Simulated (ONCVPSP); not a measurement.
# I, ONCV: a sweep of the qcut of the s channel, part 2 of 2

One potential is built and tested. Then the qcut of the s channel is changed, to learn what it costs or gains.

ONCVPSP 4.0.1; first potential BLYP, scalar-relativistic. The steps go on from the part before.

### Step 6. Changed: qcut of the s channel (1/bohr) = 2.8

File I.dat:

```
# ATOM AND REFERENCE CONFIGURATION
# atsym  z   nc   nv     iexc    psfile
  I 53.00    8    3  -106131      upf
#
#   n    l    f
    1    0    2.00
    2    0    2.00
    2    1    6.00
    3    0    2.00
    3    1    6.00
    3    2   10.00
    4    0    2.00
    4    1    6.00
    4    2   10.00
    5    0    2.00
    5    1    3.00
#
# PSEUDOPOTENTIAL AND OPTIMIZATION
# lmax
    2
#
#   l,   rc,      ep,       ncon, nbas, qcut
    0    1.65    0.00    4    7    2.80
    1    1.85    0.00    4    8    4.10
    2    0.80    0.00    4    8   11.50
#
# LOCAL POTENTIAL
# lloc, lpopt,  rc(5),   dvloc0
    2    5    0.80    0.00
#
# VANDERBILT-KLEINMAN-BYLANDER PROJECTORs
# l, nproj, debl
    0    3    1.00
    1    2    3.60
    2    0    0.60
#
# MODEL CORE CHARGE
# icmod, fcfact, rcfact
    0    0.00    0.00
#
# LOG DERIVATIVE ANALYSIS
# epsh1, epsh2, depsh
   -4.00    5.00    0.02
#
# OUTPUT GRID
# rlmax, drl
    6.00    0.01
#
# TEST CONFIGURATIONS
# ncnf
    4
# nvcnf
#   n    l    f
    3
    4    2   10.00
    5    0    2.00
    5    1    5.00
#
    3
    4    2   10.00
    5    0    2.00
    5    1    4.00
#
    3
    4    2   10.00
    5    0    2.00
    5    1    2.00
#
    3
    4    2   10.00
    5    0    2.00
    5    1    4.50
#
```

On the command line:

```bash
$ oncvpsp.x < I.dat > I.out
```

What the program wrote to I.out (without the consistency checks and plot data):

```text
ONCVPSP  (Optimized Norm-Conservinng Vanderbilt PSeudopotential)
scalar-relativistic version 4.0.1

[... all-electron levels as in step 2 ...]

Begin loop to  construct optimized pseudo wave functions
and semi-local pseudopoentials for all angular momenta

WARNING wellstate: negative energy specified for n= 6 l=  0
WARNING scattering state with energy  0.25000000
WARNING will be used for the first projector

   Wellstate for l =  0  n =  7
     eigenvalue =   0.2500
     asymptotic potential =   0.7500
     half-point radius =  5.6560

   Wellstate for l =  0  n =  7
     eigenvalue =   1.2500
     asymptotic potential =   1.7500
     half-point radius =  3.4713

Calculating optimized projector #   1

 for l=   0

    Fraction of norm inside rc  0.382372
    Optimizing pswf for qcut=   2.80 a_B^-1,  ecut=   3.92 Ha
    Residual kinetic energy error=  6.06D-02 Ha

    Energy error per electron        Cutoff
         Ha          eV             Ha
         0.01000     0.27211       12.26
         0.00100     0.02721       33.68
         0.00010     0.00272       41.67
         0.00001     0.00027       47.37

Calculating optimized projector #   2

 for l=   0

    Fraction of norm inside rc  0.057184
    Optimizing pswf for qcut=   2.80 a_B^-1,  ecut=   3.92 Ha
    Residual kinetic energy error=  3.58D-02 Ha

    Energy error per electron        Cutoff
         Ha          eV             Ha
         0.01000     0.27211        6.09
         0.00100     0.02721       36.89
         0.00010     0.00272       61.33
         0.00001     0.00027       70.88

Calculating optimized projector #   3

 for l=   0

    Fraction of norm inside rc  0.065100
    Optimizing pswf for qcut=   2.80 a_B^-1,  ecut=   3.92 Ha
    Residual kinetic energy error=  1.08D-01 Ha

    Energy error per electron        Cutoff
         Ha          eV             Ha
         0.01000     0.27211       11.59
         0.00100     0.02721       46.68
         0.00010     0.00272       64.12
         0.00001     0.00027       90.70

   Wellstate for l =  1  n =  7
     eigenvalue =   2.7053
     asymptotic potential =   3.2053
     half-point radius =  2.9886

Calculating optimized projector #   1

 for l=   1

    Fraction of norm inside rc  0.337930
    Optimizing pswf for qcut=   4.10 a_B^-1,  ecut=   8.40 Ha
    Residual kinetic energy error=  1.35D-03 Ha

    Energy error per electron        Cutoff
         Ha          eV             Ha
         0.01000     0.27211        5.45
         0.00100     0.02721        9.06
         0.00010     0.00272       29.04
         0.00001     0.00027       53.06

Calculating optimized projector #   2

 for l=   1

    Fraction of norm inside rc  0.071548
    Optimizing pswf for qcut=   4.10 a_B^-1,  ecut=   8.40 Ha
    Residual kinetic energy error=  2.34D-02 Ha

    Energy error per electron        Cutoff
         Ha          eV             Ha
         0.01000     0.27211        9.59
         0.00100     0.02721       20.56
         0.00010     0.00272       70.91
         0.00001     0.00027       83.85

Calculating optimized projector #   1

 for l=   2

    Fraction of norm inside rc  0.407798
    Optimizing pswf for qcut=  11.50 a_B^-1,  ecut=  66.16 Ha
    Residual kinetic energy error=  5.14D-04 Ha

    Energy error per electron        Cutoff
         Ha          eV             Ha
         0.01000     0.27211       47.34
         0.00100     0.02721       61.68
         0.00010     0.00272      227.52
         0.00001     0.00027      370.22

Construct Vanderbilt / Kleinmman-Bylander projectors

B matrix Hermiticity error, ll=   0
   1   2   -1.0050E-04
   1   3   -1.9726E-04
   2   3   -3.5947E-05

  Orthonormal projector coefficients -3.8066E+01  1.6008E+01  2.2434E+00

B matrix Hermiticity error, ll=   1
   1   2   -2.4777E-04

  Orthonormal projector coefficients  1.0579E+01  1.1570E+00

Pseudoatom total energy -108.418680

Diagnostic tests using Vanderbilt-Kleinman-Bylander pseudopotentials
  1 or more projectors used as specified by nproj input data

   l    rcore       rmatch      e in        delta e   norm test  slope test

   0   1.6596527   1.7100433  -1.3188278  -0.0000046   1.0000665   1.0001678
   0   1.6596527   1.7100433   0.2500000   0.0000066   1.0002579   1.0002579
   0   1.6596527   1.7100433   1.2500000   0.0000032   1.0003264   1.0003264

   1   1.8594258   1.9158819  -0.8946714  -0.0000009   0.9999870   0.9997987
   1   1.8594258   1.9158819   2.7053286   0.0000186   1.0002617   1.0002617

   2   0.8047510   0.8291850  -2.5846530   0.0000646   1.0000179   1.0000078

 Testing for bound ghosts
   n   l    E NL Schr. Eq   E Basis Diag.   E Cutoff

       0                       -7.992861     94.60  WARNING - GHOST(-)
       0                       -3.115988     94.60  WARNING - GHOST(-)
   1   0       -1.318832       -1.317490     94.60

   2   1       -0.894672       -0.892351     86.99

 Testing for highly-localized positive-energy ghosts
       l    <radius>/rc     E Basis Diag.   E Cutoff

       0        0.786044       13.640221     94.60  WARNING - GHOST(+)

       1        0.431888       -0.174730     86.99  WARNING - GHOST(+)

Test configuration 0

   n   l     f        eae           eps        diff
   1   0  2.0000-1213.11438986
   2   0  2.0000 -188.06457079
   2   1  6.0000 -168.88263586
   3   0  2.0000  -38.54404313
   3   1  6.0000  -32.32953112
   3   2 10.0000  -23.01971561
   4   0  2.0000   -7.37427507
   4   1  6.0000   -5.42565478
   4   2 10.0000   -2.58465297   -2.58458833    6.46D-05
   5   0  2.0000   -1.31882775   -1.31883237   -4.62D-06
   5   1  3.0000   -0.89467141   -0.89467227   -8.66D-07

    Total energies and differences
      AE_ref= -7.11593815D+03  AE_tst= -7.11593815D+03  dif=  0.00D+00
      PS_ref= -1.08418680D+02  PS_tst= -1.08418680D+02  dif= -4.26D-14
      PSP excitation error=  4.26D-14

Test configuration 1

   n   l     f        eae           eps        diff
   1   0  2.0000-1212.35250722
   2   0  2.0000 -187.30768645
   2   1  6.0000 -168.12516279
   3   0  2.0000  -37.78972985
   3   1  6.0000  -31.57516589
   3   2 10.0000  -22.26530457
   4   0  2.0000   -6.62535448
   4   1  6.0000   -4.67747835
   4   2 10.0000   -1.83956368   -1.84432745   -4.76D-03
   5   0  2.0000   -0.63509837   -0.63565034   -5.52D-04
   5   1  5.0000   -0.25408957   -0.25443647   -3.47D-04

    Total energies and differences
      AE_ref= -7.11593815D+03  AE_tst= -7.11706456D+03  dif= -1.13D+00
      PS_ref= -1.08418680D+02  PS_tst= -1.09545948D+02  dif= -1.13D+00
      PSP excitation error=  8.52D-04

Test configuration 2

   n   l     f        eae           eps        diff
   1   0  2.0000-1212.70795860
   2   0  2.0000 -187.66137209
   2   1  6.0000 -168.47906113
   3   0  2.0000  -38.14252688
   3   1  6.0000  -31.92798202
   3   2 10.0000  -22.61813192
   4   0  2.0000   -6.97632439
   4   1  6.0000   -5.02820421
   4   2 10.0000   -2.18921413   -2.19224516   -3.03D-03
   5   0  2.0000   -0.95974468   -0.96018947   -4.45D-04
   5   1  4.0000   -0.55790979   -0.55822103   -3.11D-04

    Total energies and differences
      AE_ref= -7.11593815D+03  AE_tst= -7.11666182D+03  dif= -7.24D-01
      PS_ref= -1.08418680D+02  PS_tst= -1.09142741D+02  dif= -7.24D-01
      PSP excitation error=  3.87D-04

Test configuration 3

   n   l     f        eae           eps        diff
   1   0  2.0000-1213.56434709
   2   0  2.0000 -188.50966374
   2   1  6.0000 -169.32828520
   3   0  2.0000  -38.98654408
   3   1  6.0000  -32.77208005
   3   2 10.0000  -23.46232970
   4   0  2.0000   -7.81120846
   4   1  6.0000   -5.86178342
   4   2 10.0000   -3.01772313   -3.01308825    4.63D-03
   5   0  2.0000   -1.70493021   -1.70406322    8.67D-04
   5   1  2.0000   -1.25765823   -1.25699903    6.59D-04

    Total energies and differences
      AE_ref= -7.11593815D+03  AE_tst= -7.11486426D+03  dif=  1.07D+00
      PS_ref= -1.08418680D+02  PS_tst= -1.07344794D+02  dif=  1.07D+00
      PSP excitation error= -3.97D-06

Test configuration 4

   n   l     f        eae           eps        diff
   1   0  2.0000-1212.52319251
   2   0  2.0000 -187.47766005
   2   1  6.0000 -168.29522354
   3   0  2.0000  -37.95935036
   3   1  6.0000  -31.74479432
   3   2 10.0000  -22.43493617
   4   0  2.0000   -6.79426009
   4   1  6.0000   -4.84629068
   4   2 10.0000   -2.00794707   -2.01200703   -4.06D-03
   5   0  2.0000   -0.79245635   -0.79299085   -5.35D-04
   5   1  4.5000   -0.40129300   -0.40165179   -3.59D-04

    Total energies and differences
      AE_ref= -7.11593815D+03  AE_tst= -7.11690119D+03  dif= -9.63D-01
      PS_ref= -1.08418680D+02  PS_tst= -1.09382349D+02  dif= -9.64D-01
      PSP excitation error=  6.26D-04
```

It took 3.1 s on 1 thread, shared host.

The projector energies used in the s channel were -1.319, 0.250, 1.250 Ha; the program set a typed value aside.

Energies count from the reference configuration 4d10 5s2 5p3; the error is all-electron less pseudo.

```csv
valence configuration,charge,ΔE all-electron (eV),error AE − PS (meV)
4d10 5s2 5p5,0,-30.651,+23
4d10 5s2 5p4,+1,-19.692,+11
4d10 5s2 5p2,+3,29.222,-0.1
4d10 5s2 5p4.5,+0.5,-26.206,+17
```

Against the first potential, the loose cutoff stays at 62 Ha, the largest test error stays at +23 meV and a bound ghost remains (s).

### Step 7. Now with qcut of the s channel (1/bohr) = 3.2

Edit I.dat of step 6 so:

```diff
@@ -22,3 +22,3 @@
 #   l,   rc,      ep,       ncon, nbas, qcut
-    0    1.65    0.00    4    7    2.80
+    0    1.65    0.00    4    7    3.20
     1    1.85    0.00    4    8    4.10
```

On the command line:

```bash
$ oncvpsp.x < I.dat > I.out
```

Output in I.out (without the consistency checks and plot data):

```text
ONCVPSP  (Optimized Norm-Conservinng Vanderbilt PSeudopotential)
scalar-relativistic version 4.0.1

[... all-electron levels as in step 2 ...]

Begin loop to  construct optimized pseudo wave functions
and semi-local pseudopoentials for all angular momenta

WARNING wellstate: negative energy specified for n= 6 l=  0
WARNING scattering state with energy  0.25000000
WARNING will be used for the first projector

   Wellstate for l =  0  n =  7
     eigenvalue =   0.2500
     asymptotic potential =   0.7500
     half-point radius =  5.6560

   Wellstate for l =  0  n =  7
     eigenvalue =   1.2500
     asymptotic potential =   1.7500
     half-point radius =  3.4713

Calculating optimized projector #   1

 for l=   0

    Fraction of norm inside rc  0.382372
    Optimizing pswf for qcut=   3.21 a_B^-1,  ecut=   5.14 Ha
    Residual kinetic energy error=  2.58D-02 Ha

    Energy error per electron        Cutoff
         Ha          eV             Ha
         0.01000     0.27211        6.91
         0.00100     0.02721       28.73
         0.00010     0.00272       38.34
         0.00001     0.00027       44.15

Calculating optimized projector #   2

 for l=   0

    Fraction of norm inside rc  0.057184
    Optimizing pswf for qcut=   3.21 a_B^-1,  ecut=   5.14 Ha
    Residual kinetic energy error=  1.65D-02 Ha

    Energy error per electron        Cutoff
         Ha          eV             Ha
         0.01000     0.27211        5.89
         0.00100     0.02721       30.88
         0.00010     0.00272       60.07
         0.00001     0.00027       69.37

Calculating optimized projector #   3

 for l=   0

    Fraction of norm inside rc  0.065100
    Optimizing pswf for qcut=   3.21 a_B^-1,  ecut=   5.14 Ha
    Residual kinetic energy error=  5.61D-02 Ha

    Energy error per electron        Cutoff
         Ha          eV             Ha
         0.01000     0.27211        7.81
         0.00100     0.02721       34.61
         0.00010     0.00272       62.22
         0.00001     0.00027       89.69

   Wellstate for l =  1  n =  7
     eigenvalue =   2.7053
     asymptotic potential =   3.2053
     half-point radius =  2.9886

Calculating optimized projector #   1

 for l=   1

    Fraction of norm inside rc  0.337930
    Optimizing pswf for qcut=   4.10 a_B^-1,  ecut=   8.40 Ha
    Residual kinetic energy error=  1.35D-03 Ha

    Energy error per electron        Cutoff
         Ha          eV             Ha
         0.01000     0.27211        5.45
         0.00100     0.02721        9.06
         0.00010     0.00272       29.04
         0.00001     0.00027       53.06

Calculating optimized projector #   2

 for l=   1

    Fraction of norm inside rc  0.071548
    Optimizing pswf for qcut=   4.10 a_B^-1,  ecut=   8.40 Ha
    Residual kinetic energy error=  2.34D-02 Ha

    Energy error per electron        Cutoff
         Ha          eV             Ha
         0.01000     0.27211        9.59
         0.00100     0.02721       20.56
         0.00010     0.00272       70.91
         0.00001     0.00027       83.85

Calculating optimized projector #   1

 for l=   2

    Fraction of norm inside rc  0.407798
    Optimizing pswf for qcut=  11.50 a_B^-1,  ecut=  66.16 Ha
    Residual kinetic energy error=  5.14D-04 Ha

    Energy error per electron        Cutoff
         Ha          eV             Ha
         0.01000     0.27211       47.34
         0.00100     0.02721       61.68
         0.00010     0.00272      227.52
         0.00001     0.00027      370.22

Construct Vanderbilt / Kleinmman-Bylander projectors

B matrix Hermiticity error, ll=   0
   1   2   -1.0050E-04
   1   3   -1.9725E-04
   2   3   -3.5946E-05

  Orthonormal projector coefficients -3.7627E+01  1.5452E+01  2.0940E+00

B matrix Hermiticity error, ll=   1
   1   2   -2.4777E-04

  Orthonormal projector coefficients  1.0579E+01  1.1570E+00

Pseudoatom total energy -108.395265

Diagnostic tests using Vanderbilt-Kleinman-Bylander pseudopotentials
  1 or more projectors used as specified by nproj input data

   l    rcore       rmatch      e in        delta e   norm test  slope test

   0   1.6596527   1.7100433  -1.3188278  -0.0000046   1.0000670   1.0001679
   0   1.6596527   1.7100433   0.2500000   0.0000066   1.0002577   1.0002577
   0   1.6596527   1.7100433   1.2500000   0.0000033   1.0003266   1.0003266

   1   1.8594258   1.9158819  -0.8946714  -0.0000009   0.9999870   0.9997987
   1   1.8594258   1.9158819   2.7053286   0.0000186   1.0002617   1.0002617

   2   0.8047510   0.8291850  -2.5846530   0.0000646   1.0000179   1.0000078

 Testing for bound ghosts
   n   l    E NL Schr. Eq   E Basis Diag.   E Cutoff

       0                       -7.679863     94.60  WARNING - GHOST(-)
       0                       -3.526290     94.60  WARNING - GHOST(-)
   1   0       -1.318832       -1.317495     94.60

   2   1       -0.894672       -0.892351     86.99

 Testing for highly-localized positive-energy ghosts
       l    <radius>/rc     E Basis Diag.   E Cutoff

       0        0.820942       14.300071     94.60  WARNING - GHOST(+)

       1        0.431888       -0.174730     86.99  WARNING - GHOST(+)

Test configuration 0

   n   l     f        eae           eps        diff
   1   0  2.0000-1213.11438986
   2   0  2.0000 -188.06457079
   2   1  6.0000 -168.88263586
   3   0  2.0000  -38.54404313
   3   1  6.0000  -32.32953112
   3   2 10.0000  -23.01971561
   4   0  2.0000   -7.37427507
   4   1  6.0000   -5.42565478
   4   2 10.0000   -2.58465297   -2.58458833    6.46D-05
   5   0  2.0000   -1.31882775   -1.31883240   -4.64D-06
   5   1  3.0000   -0.89467141   -0.89467227   -8.66D-07

    Total energies and differences
      AE_ref= -7.11593815D+03  AE_tst= -7.11593815D+03  dif=  0.00D+00
      PS_ref= -1.08395265D+02  PS_tst= -1.08395265D+02  dif= -2.84D-14
      PSP excitation error=  2.84D-14

Test configuration 1

   n   l     f        eae           eps        diff
   1   0  2.0000-1212.35250722
   2   0  2.0000 -187.30768645
   2   1  6.0000 -168.12516279
   3   0  2.0000  -37.78972985
   3   1  6.0000  -31.57516589
   3   2 10.0000  -22.26530457
   4   0  2.0000   -6.62535448
   4   1  6.0000   -4.67747835
   4   2 10.0000   -1.83956368   -1.84419083   -4.63D-03
   5   0  2.0000   -0.63509837   -0.63563541   -5.37D-04
   5   1  5.0000   -0.25408957   -0.25443876   -3.49D-04

    Total energies and differences
      AE_ref= -7.11593815D+03  AE_tst= -7.11706456D+03  dif= -1.13D+00
      PS_ref= -1.08395265D+02  PS_tst= -1.09522536D+02  dif= -1.13D+00
      PSP excitation error=  8.55D-04

Test configuration 2

   n   l     f        eae           eps        diff
   1   0  2.0000-1212.70795860
   2   0  2.0000 -187.66137209
   2   1  6.0000 -168.47906113
   3   0  2.0000  -38.14252688
   3   1  6.0000  -31.92798202
   3   2 10.0000  -22.61813192
   4   0  2.0000   -6.97632439
   4   1  6.0000   -5.02820421
   4   2 10.0000   -2.18921413   -2.19216820   -2.95D-03
   5   0  2.0000   -0.95974468   -0.96018069   -4.36D-04
   5   1  4.0000   -0.55790979   -0.55822266   -3.13D-04

    Total energies and differences
      AE_ref= -7.11593815D+03  AE_tst= -7.11666182D+03  dif= -7.24D-01
      PS_ref= -1.08395265D+02  PS_tst= -1.09119326D+02  dif= -7.24D-01
      PSP excitation error=  3.88D-04

Test configuration 3

   n   l     f        eae           eps        diff
   1   0  2.0000-1213.56434709
   2   0  2.0000 -188.50966374
   2   1  6.0000 -169.32828520
   3   0  2.0000  -38.98654408
   3   1  6.0000  -32.77208005
   3   2 10.0000  -23.46232970
   4   0  2.0000   -7.81120846
   4   1  6.0000   -5.86178342
   4   2 10.0000   -3.01772313   -3.01318230    4.54D-03
   5   0  2.0000   -1.70493021   -1.70407588    8.54D-04
   5   1  2.0000   -1.25765823   -1.25699726    6.61D-04

    Total energies and differences
      AE_ref= -7.11593815D+03  AE_tst= -7.11486426D+03  dif=  1.07D+00
      PS_ref= -1.08395265D+02  PS_tst= -1.07321380D+02  dif=  1.07D+00
      PSP excitation error= -3.00D-06

Test configuration 4

   n   l     f        eae           eps        diff
   1   0  2.0000-1212.52319251
   2   0  2.0000 -187.47766005
   2   1  6.0000 -168.29522354
   3   0  2.0000  -37.95935036
   3   1  6.0000  -31.74479432
   3   2 10.0000  -22.43493617
   4   0  2.0000   -6.79426009
   4   1  6.0000   -4.84629068
   4   2 10.0000   -2.00794707   -2.01189796   -3.95D-03
   5   0  2.0000   -0.79245635   -0.79297873   -5.22D-04
   5   1  4.5000   -0.40129300   -0.40165392   -3.61D-04

    Total energies and differences
      AE_ref= -7.11593815D+03  AE_tst= -7.11690119D+03  dif= -9.63D-01
      PS_ref= -1.08395265D+02  PS_tst= -1.09358936D+02  dif= -9.64D-01
      PSP excitation error=  6.27D-04
```

Wall time 3.1 s (1 thread, shared host).

The projector energies used in the s channel were -1.319, 0.250, 1.250 Ha; the program set a typed value aside.

Excitation and ionisation energies from 4d10 5s2 5p3, with the error of the potential.

| valence configuration | charge | ΔE all-electron (eV) | error AE − PS (meV) |
| --- | --- | --- | --- |
| 4d10 5s2 5p5 | 0 | -30.651 | +23 |
| 4d10 5s2 5p4 | +1 | -19.692 | +11 |
| 4d10 5s2 5p2 | +3 | 29.222 | -0.1 |
| 4d10 5s2 5p4.5 | +0.5 | -26.206 | +17 |

Against the first potential, the loose cutoff stays at 62 Ha, the largest test error stays at +23 meV and a bound ghost remains (s).

### Step 8. Results

The summary covers parts 1 to 2.

Cutoffs, loose and tight: the cutoffs (Ha) at which the residual kinetic energy of the hardest occupied pseudo-wave falls to 1 and 0.1 mHa per electron; empty and scattering waves don't count. The number of plane waves in a given cell goes as the cutoff to the power 3/2; it is given for the loose cutoff, relative to the first potential. Test errors are all-electron less pseudo. The phase difference is the largest within 0.5 Ha of zero, over the channels with partial waves.

| qcut of the s channel (1/bohr) | outcome | cutoff, loose | cutoff, tight | plane waves, relative | bound ghosts | largest test error (meV) | phase difference near zero (rad) | swept channel's first wave, loose cutoff |
| --- | --- | --- | --- | --- | --- | --- | --- | --- |
| 2.5 (first) | generated | 62 Ha | 228 Ha | 1.00 | s | +23 | 0.072 | 36 Ha |
| 2.8 | generated | 62 Ha | 228 Ha | 1.00 | s | +23 | 0.072 | 34 Ha |
| 3.2 | generated | 62 Ha | 228 Ha | 1.00 | s | +23 | 0.072 | 29 Ha |

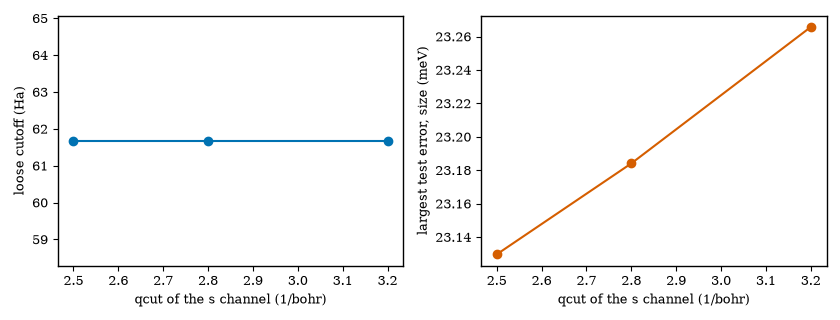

The series at a glance.

**Reading.** The loose cutoff is 62 Ha at 2.5, 62 Ha at 2.8 and 62 Ha at 3.2. The cutoff of the swept channel's first wave is 36 Ha at 2.5, 34 Ha at 2.8 and 29 Ha at 3.2. The largest test error is 23 meV at 2.5, 23 meV at 2.8 and 23 meV at 3.2. Every potential shown has a bound ghost; this setting does not remove it.

The first potential by itself. A bound ghost (s) makes it unfit for use: electrons can fall into a state that the atom doesn't have. By total energies transferability is good: the largest error is 23 meV on 30.7 eV, for 4d10 5s2 5p5. Atomic tests can pass in spite of a ghost, since they solve only for the levels asked. By its cutoff, 62 Ha for the looser tolerance, it is hard. The tighter tolerance needs 228 Ha, and converged work needs a cutoff nearer that. At the looser tolerance the 4d wave is the slowest; 5s needs 36 Ha.
